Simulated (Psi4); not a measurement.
Single-point calculation, with input and output: SiHSClF2

The run: single-point calculation of SiHSClF2. Method and program: wB97X-D/6-31G*, RKS (Psi4 1.11).

The geometry comes from this level: PBE0-D4/def2-TZVP.

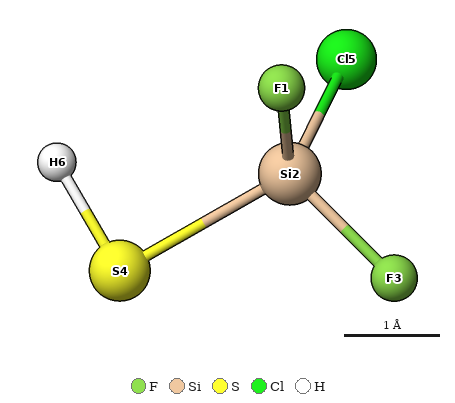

Figure 1. The input geometry (ball-and-stick view, seen at a tilt; atoms are numbered from 1 in the order of the input). Bond lengths as drawn: Cl–Si 2.02 Å, F–Si 1.58 Å, H–S 1.35 Å and S–Si 2.10 Å.

Input (clf2hssi.py)
```python
import psi4

psi4.set_memory('1600 MB')
psi4.set_num_threads(1)
psi4.set_output_file('output.dat', False)

m = psi4.geometry("""
0 1
F      0.963400    -0.052900     1.442800
Si     0.337800    -0.341700     0.024100
F      0.460600    -1.889100    -0.244500
S     -1.704700     0.119100    -0.051300
Cl     1.458000     0.665600    -1.322100
H     -1.473100     1.435000     0.104800
units angstrom
symmetry c1
""")

psi4.set_options({
    'basis': '6-31G*',
    'scf_type': 'df',
    'damping_percentage': 30,
})

result = psi4.energy('wb97x-d')
print(f'wb97x-d energy: {result:.10f} Eh')
for k, v in sorted(psi4.core.scalar_variables().items()):
    print(f'{k:45s} {v:18.10f}')
```

Hardware: 1 thread of Intel Xeon (Granite Rapids), 12 GiB of memory available, shared host.

Launch command:
```bash
python clf2hssi.py
```

Log
```
Psi4 1.11 release

   => Loading Basis Set <=

    Name: 6-31G*
    Role: ORBITAL
    Keyword: BASIS

   => WB97X-D: Empirical Dispersion <=

    Chai and Head-Gordon Dispersion Correction

        s6 =       1.000000

         ---------------------------------------------------------
                                   SCF
                              RKS Reference
                        1 Threads,   1525 MiB Core
         ---------------------------------------------------------

  ==> Geometry <==

    Molecular point group: c1
    Full point group: C1

    Geometry (in Angstrom), charge = 0, multiplicity = 1:

       Center              X                  Y                   Z               Mass
    ------------   -----------------  -----------------  -----------------  -----------------
         F            0.728178087292     0.080947906353     1.624448641525    18.998403162730
         SI           0.102578087292    -0.207852093647     0.205748641525    27.976926534650
         F            0.225378087292    -1.755252093647    -0.062851358475    18.998403162730
         S           -1.939921912708     0.252947906353     0.130348641525    31.972071174400
         CL           1.222778087292     0.799447906353    -1.140451358475    34.968852682000
         H           -1.708321912708     1.568847906353     0.286448641525     1.007825032230

  Running in c1 symmetry.

  Rotational constants: A =      0.09928  B =      0.06391  C =      0.05462 [cm^-1]
  Rotational constants: A =   2976.22393  B =   1915.92115  C =   1637.34221 [MHz]
  Nuclear repulsion =  382.733671133014241

  Charge       = 0
  Multiplicity = 1
  Electrons    = 66
  Nalpha       = 33
  Nbeta        = 33

  ==> Algorithm <==

  SCF Algorithm Type is DF.
  DIIS enabled.
  MOM disabled.
  Fractional occupation disabled.
  Guess Type is SAD.
  Energy threshold   = 1.00e-06
  Density threshold  = 1.00e-06
  Integral threshold = 1.00e-12

  ==> Primary Basis <==

  Basis Set: 6-31G*
    Blend: 6-31G*
    Number of shells: 38
    Number of basis functions: 89
    Number of Cartesian functions: 89
    Spherical Harmonics?: false
    Max angular momentum: 2

  ==> DFT Potential <==

   => LibXC <=

    Version 7.1.2

   => Composite Functional: WB97X-D <=

    wB97X-D Hyb-GGA Exchange-Correlation Functional

    Deriv               =              1
    GGA                 =           TRUE
    Meta                =          FALSE

    Exchange Hybrid     =           TRUE
    MP2 Hybrid          =          FALSE

   => Exchange-Correlation Functionals <=

    1.0000   wB97X-D range-separated functional

   => Exact (HF) Exchange <=

    0.7780            HF,LR [omega = 0.2000]
    0.2220               HF

   => LibXC Density Thresholds  <==

    XC_HYB_GGA_XC_WB97X_D:  1.00E-14

   => Molecular Quadrature <=

    Radial Scheme          =       TREUTLER
    Pruning Scheme         =           NONE
    Nuclear Scheme         =       TREUTLER

    Blocking Scheme        =         OCTREE
    BS radius alpha        =              1
    Pruning alpha          =              1
    Radial Points          =             75
    Spherical Points       =            302
    Total Points           =         128816
    Total Blocks           =           1029
    Max Points             =            255
    Max Functions          =             86
    Weights Tolerance      =       1.00E-15

   => Loading Basis Set <=

    Name: (6-31G* AUX)
    Role: JKFIT
    Keyword: DF_BASIS_SCF

  ==> Integral Setup <==

  DFHelper Memory: AOs need 0.104 GiB; user supplied 0.865 GiB.
  SCF_SUBTYPE=INCORE selected. In-core MEM_DF algorithm will be used.
  Using in-core AOs.

  ==> MemDFJK: Density-Fitted J/K Matrices <==

    J tasked:                   Yes
    K tasked:                   Yes
    wK tasked:                  Yes
    Omega:                2.000E-01
    Memory [MiB]:               885
    Algorithm:                 Core
    Schwarz Cutoff:           1E-12
    Mask sparsity (%):       1.9694
    Fitting Condition:        1E-10

   => Auxiliary Basis Set <=

  Basis Set: (6-31G* AUX)
    Blend: CC-PVDZ-JKFIT
    Number of shells: 165
    Number of basis functions: 577
    Number of Cartesian functions: 577
    Spherical Harmonics?: false
    Max angular momentum: 3

  Cached 100.0% of DFT collocation blocks in 0.253 [GiB].

  Minimum eigenvalue in the overlap matrix is 5.0907472307E-03.
  Reciprocal condition number of the overlap matrix is 8.7870516651E-04.
    Using symmetric orthogonalization.

  ==> Pre-Iterations <==

  SCF Guess: Superposition of Atomic Densities via on-the-fly atomic UHF (no occupation information).

   -------------------------
    Irrep   Nso     Nmo
   -------------------------
     A         89      89
   -------------------------
    Total      89      89
   -------------------------

  ==> Iterations <==

                           Total Energy        Delta E     RMS |[F,P]|

   @DF-RKS iter SAD: -1347.87743776940738   -1.34788e+03   0.00000e+00
   @DF-RKS iter   1: -1348.14941437089624   -2.71977e-01   5.86905e-03 ADIIS/DIIS
   @DF-RKS iter   2: -1348.16203652681838   -1.26222e-02   6.22992e-03 ADIIS/DIIS/DAMP=30%
   @DF-RKS iter   3: -1347.81806751168074    3.43969e-01   7.18949e-04 ADIIS/DIIS/DAMP=30%
   @DF-RKS iter   4: -1348.12863570418176   -3.10568e-01   1.05720e-03 ADIIS/DIIS/DAMP=30%
   @DF-RKS iter   5: -1348.19020170831527   -6.15660e-02   4.36599e-04 ADIIS/DIIS/DAMP=30%
   @DF-RKS iter   6: -1348.22038772948486   -3.01860e-02   1.55313e-04 ADIIS/DIIS/DAMP=30%
   @DF-RKS iter   7: -1348.23798843885220   -1.76007e-02   7.43734e-05 DIIS/DAMP=30%
   @DF-RKS iter   8: -1348.25190657255553   -1.39181e-02   5.50890e-05 DIIS/DAMP=30%
   @DF-RKS iter   9: -1348.25398412635491   -2.07755e-03   3.61103e-05 DIIS/DAMP=30%
   @DF-RKS iter  10: -1348.25434886478979   -3.64738e-04   1.74102e-05 DIIS/DAMP=30%
   @DF-RKS iter  11: -1348.25536843759983   -1.01957e-03   8.63538e-06 DIIS/DAMP=30%
   @DF-RKS iter  12: -1348.25594906733659   -5.80630e-04   5.96880e-06 DIIS/DAMP=30%
   @DF-RKS iter  13: -1348.25600647843203   -5.74111e-05   2.64356e-06 DIIS/DAMP=30%
   @DF-RKS iter  14: -1348.25614170325957   -1.35225e-04   9.49410e-07 DIIS/DAMP=30%
   @DF-RKS iter  15: -1348.25625246913910   -1.10766e-04   6.68140e-07 DIIS/DAMP=30%
   @DF-RKS iter  16: -1348.25624051887939    1.19503e-05   1.71402e-07 DIIS/DAMP=30%
   @DF-RKS iter  17: -1348.25631793513276   -7.74163e-05   1.75708e-07 DIIS/DAMP=30%
   @DF-RKS iter  18: -1348.25630354086502    1.43943e-05   7.02558e-08 DIIS/DAMP=30%
   @DF-RKS iter  19: -1348.25630598145858   -2.44059e-06   4.85919e-08 DIIS/DAMP=30%
   @DF-RKS iter  20: -1348.25630708472386   -1.10327e-06   3.40650e-08 DIIS/DAMP=30%
   @DF-RKS iter  21: -1348.25630725982955   -1.75106e-07   1.89017e-08 DIIS/DAMP=30%
  Energy and wave function converged.

  ==> Post-Iterations <==

   Electrons on quadrature grid:
      Ntotal   =   65.9999703515 ; deviation = -2.965e-05

    Orbital Energies [Eh]
    ---------------------

    Doubly Occupied:

       1A   -101.736358     2A    -89.067570     3A    -66.425120
       4A    -24.856170     5A    -24.855951     6A     -9.611419
       7A     -8.093466     8A     -7.357689     9A     -7.351203
      10A     -7.350936    11A     -6.042410    12A     -6.039558
      13A     -6.033552    14A     -5.527872    15A     -3.874005
      16A     -3.873426    17A     -3.872186    18A     -1.336416
      19A     -1.316564    20A     -0.962913    21A     -0.874006
      22A     -0.679475    23A     -0.614234    24A     -0.590430
      25A     -0.588517    26A     -0.549566    27A     -0.538522
      28A     -0.529687    29A     -0.514611    30A     -0.462187
      31A     -0.443137    32A     -0.434806    33A     -0.377582

    Virtual:

      34A      0.064874    35A      0.081841    36A      0.121173
      37A      0.141736    38A      0.165577    39A      0.245277
      40A      0.285290    41A      0.353581    42A      0.361294
      43A      0.389553    44A      0.431940    45A      0.455949
      46A      0.465147    47A      0.533601    48A      0.554326
      49A      0.566939    50A      0.576488    51A      0.598777
      52A      0.645747    53A      0.720804    54A      0.783205
      55A      0.827897    56A      0.842387    57A      0.883768
      58A      0.903327    59A      0.919561    60A      0.936280
      61A      0.989926    62A      1.031375    63A      1.039017
      64A      1.171694    65A      1.262142    66A      1.293374
      67A      1.303870    68A      1.320218    69A      1.354265
      70A      1.433866    71A      1.452340    72A      1.497299
      73A      1.666440    74A      1.803359    75A      1.881845
      76A      1.896174    77A      1.901525    78A      1.909146
      79A      1.915985    80A      2.091512    81A      2.112100
      82A      2.279448    83A      2.921147    84A      2.954921
      85A      3.022463    86A      3.954857    87A      4.233811
      88A      4.319056    89A      4.527046

    Final Occupation by Irrep:
              A
    DOCC [    33 ]
    NA   [    33 ]
    NB   [    33 ]

  @DF-RKS Final Energy: -1348.25630725982955

   => Energetics <=

    Nuclear Repulsion Energy =            382.7336711330142407
    One-Electron Energy =               -2628.4091568980293232
    Two-Electron Energy =                 967.2736601427750429
    DFT Exchange-Correlation Energy =     -69.8529482277765652
    Empirical Dispersion Energy =          -0.0015334098130948
    VV10 Nonlocal Energy =                  0.0000000000000000
    Total Energy =                      -1348.2563072598295548

Computation Completed

Properties will be evaluated at   0.000000,   0.000000,   0.000000 [a0]

Properties computed using the SCF density matrix

 Multipole Moments:

 ------------------------------------------------------------------------------------
     Multipole            Electronic (a.u.)      Nuclear  (a.u.)        Total (a.u.)
 ------------------------------------------------------------------------------------

 L = 1.  Multiply by 2.5417464519 to convert [e a0] to [Debye]
 Dipole X            :          3.4336007           -3.6693686           -0.2357679
 Dipole Y            :         -1.8053031            2.3205115            0.5152084
 Dipole Z            :          0.1694040           -0.1526703            0.0167337
 Magnitude           :                                                    0.5668388

 ------------------------------------------------------------------------------------

	total time  =          9 seconds =       0.15 minutes
```

Standard output
```
wb97x-d energy: -1348.2563072598 Eh
CURRENT ENERGY                                  -1348.2563072598
CURRENT REFERENCE ENERGY                        -1348.2563072598
DD SOLVATION ENERGY                                 0.0000000000
DFT FUNCTIONAL TOTAL ENERGY                     -1348.2547738500
DFT TOTAL ENERGY                                -1348.2563072598
DFT VV10 ENERGY                                     0.0000000000
DFT XC ENERGY                                     -69.8529482278
DISPERSION CORRECTION ENERGY                       -0.0015334098
GRID ELECTRONS ALPHA                               32.9999851758
GRID ELECTRONS BETA                                32.9999851758
GRID ELECTRONS TOTAL                               65.9999703515
NUCLEAR REPULSION ENERGY                          382.7336711330
ONE-ELECTRON ENERGY                             -2628.4091568980
PCM POLARIZATION ENERGY                             0.0000000000
PE ENERGY                                           0.0000000000
SCF ITERATION ENERGY                            -1348.2563072598
SCF ITERATIONS                                     21.0000000000
SCF TOTAL ENERGY                                -1348.2563072598
TWO-ELECTRON ENERGY                               967.2736601428
WB97X-D DISPERSION CORRECTION ENERGY               -0.0015334098
XC GRID RADIAL POINTS                              75.0000000000
XC GRID SPHERICAL POINTS                          302.0000000000
XC GRID TOTAL POINTS                           128816.0000000000
```

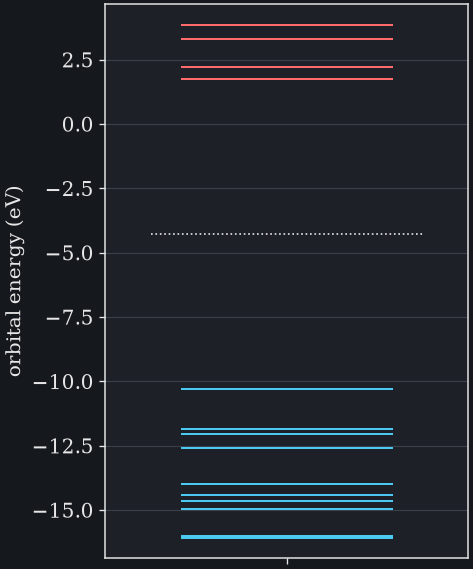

Figure 2. Orbital energies near the frontier; the dotted line parts filled from empty levels, and levels within 0.02 eV of each other stand side by side. Highest filled −10.27 eV, lowest empty 1.77 eV, 12.04 eV apart.

Summary

```csv
quantity,value
outcome,converged
total energy,−1348.256307 hartree
dispersion energy,−0.001533 hartree
basis functions,89
HOMO,−10.27 eV
LUMO,1.77 eV
dipole moment,1.44 D
wall time,9.6 s
peak memory,0.58 GiB
```
